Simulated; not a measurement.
# Depolarisation of Li on Cu(110): the Topping model put to the test

In Topping's model the dipole per adsorbate falls as μ = μ₀/(1 + 9αn^(3/2)), with n the density and α a polarisability, so 1/μ is a straight line in n^(3/2).

Set-up. Plane waves with PAW datasets (the program's set soft_2), PBE; 4 layers at the tabulated experimental lattice constant with the lower two held, adsorbates relaxed from the hollow site, dipole correction. μ is the change of the cell's dipole per adsorbate, positive end outwards.

```tsv
run	n^(3/2) (nm⁻³)	1/μ (1/D)
0.111 ML	1.32	0.664
0.25 ML	4.47	?
1 ML	35.75	2.687
```

**Question.** What value belongs in the row marked “?”, and how far can the other rows tell?

Two rows fix a line: slope = (2.687 − 0.664) / (35.75 − 1.32) = 0.05876, intercept 0.58638. The intercept gives μ₀ = 1/0.5864 = 1.71 D, and slope over intercept 9α = 0.100 nm³, or α = 11 Å³, an effective value that holds the metal's image. At 4.47 it gives 0.05876 × 4.47 + 0.58638 = 0.849 1/D. Rounding of the rows alone allows about ±0.001 1/D there; two rows can't show whether the line holds.

The run itself gives 0.797 1/D: a miss of −0.052 1/D, or 6.5 % of the value. In dipoles that is 1.18 D predicted against 1.25 D found. The line meets this point to some per cent.

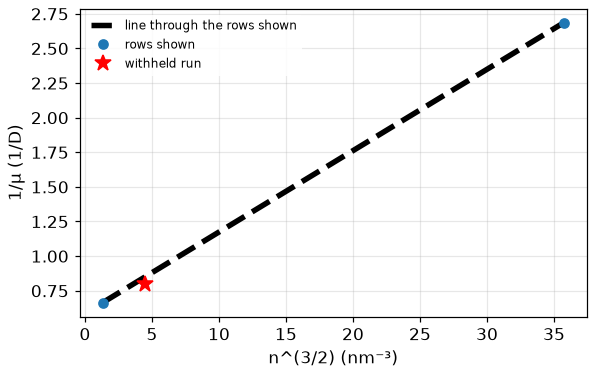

The fit and the withheld run.

Caveats: Heights and bonding change with coverage, which the model leaves out; its factor is about 9 for square and hexagonal arrays and differs for rectangular ones and rows; and slabs this thin add errors of their own. Other coverages were run too and are left out of this fit, which takes cells with one adsorbate each. The test is put only to electropositive adsorbates whose dipole falls by a fifth or more between the two rows shown.

Measured cost of this study's runs, whether or not they are used above (PBE, cutoff 420 eV), all on 4 threads of Arm Neoverse V1, shared host:

| run | formula | atoms | k-mesh | wall time |
| --- | --- | --- | --- | --- |
| relaxation of atoms | Cu | 4 | 12×12×1 | 36 s |
| relaxation of atoms | LiCu36 | 37 | 4×4×1 | 22 min |
| relaxation of atoms and DOS | LiCu16 | 17 | 6×6×1 | 6.9 min |
| relaxation of atoms and DOS | LiCu8 | 18 | 6×6×1 | 6.4 min |
| relaxation of atoms | LiCu4 | 5 | 12×12×1 | 51 s |

[Logs are printed without paths, hosts, clocks, repeated set-up lines and the standing remarks that a program may print on its own settings, such as how far it seeks lower states.]
